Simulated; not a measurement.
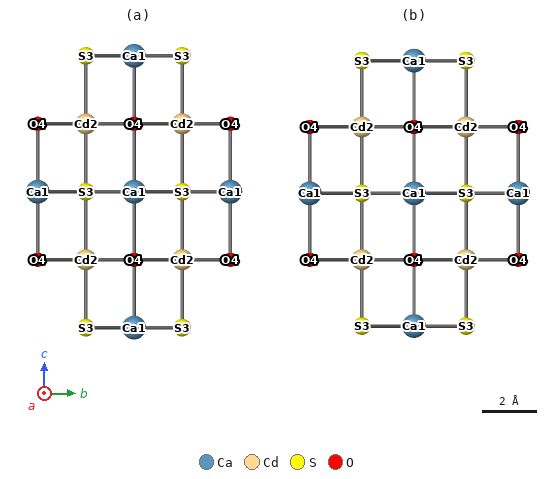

The structure of solid CaCdSO (a generated structure, set up in P4/mmm) (coarse preliminary run) before (left) and after (right) a relaxation, at one scale.

Style: ball-and-stick. Shown: the cell of the calculation, along the a axis.

Level of theory: DFT PBE, scalar-relativistic, plane waves, PAW. Set-up: plane-wave cutoff 420 eV; k-point mesh 6 × 6 × 4; occupations gaussian; smearing width 0.1 eV; no spin polarisation; cell and atoms relaxed; force threshold 0.05 eV/Å; at most 80 steps.

Q: Describe what moved and what it gained.

A: After 5 accepted moves (7 points after the start) the energy has fallen by 118 meV per atom. All forces vanish by symmetry, so only the cell relaxes. Pressure: 12.52 GPa at the start and 0.07 GPa at the end. At 2 points the geometry stayed and the basis and grid were re-selected for the new cell (energy shift of 7.1 meV per atom at most each time). The atoms keep their places relative to the cell (all moves are under 0.005 Å). The drawn cell changes as follows: a = b 3.582 → 3.876 Å (+8.2 %), c 5.052 → 4.934 Å (−2.3 %); the volume changes by +14.4 %. Near-neighbour distances that change, for instance: Ca1–S3 2.533 → 2.741 Å, Cd2–O4 2.533 → 2.741 Å, Ca1–O4 2.526 → 2.467 Å, Cd2–S3 2.526 → 2.467 Å. The space group stays P4/mmm (No. 123).

Timing: a run of the PBE cell relaxation behind this (4 atoms in its input) took 14 s of wall time on one thread (processor not recorded). The program was a development build.
